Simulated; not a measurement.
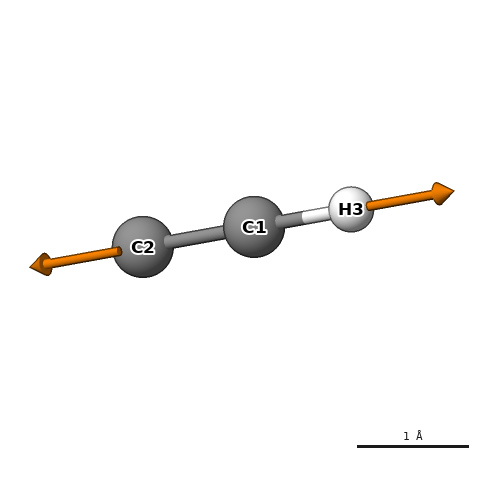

Arrows show the forces on the atoms, 6 Å of arrow for 1 eV/Å; forces under a tenth of the largest aren't drawn. State: neutral, doublet. Level of theory: RO-MP2 (2 frozen)/cc-pVTZ.

**Which bond do the forces act along most?**

C1–C2, now 1.213 Å: the forces push its atoms apart, so a first step downhill lengthens it.

List the force components in the frame of the picture (x right, y up, z towards the viewer), in eV/Å.

```csv
atom,Fx,Fy,Fz
C1,0.01,0.00,0.00
C2,−0.14,−0.02,−0.09
H3,0.13,0.02,0.08
```
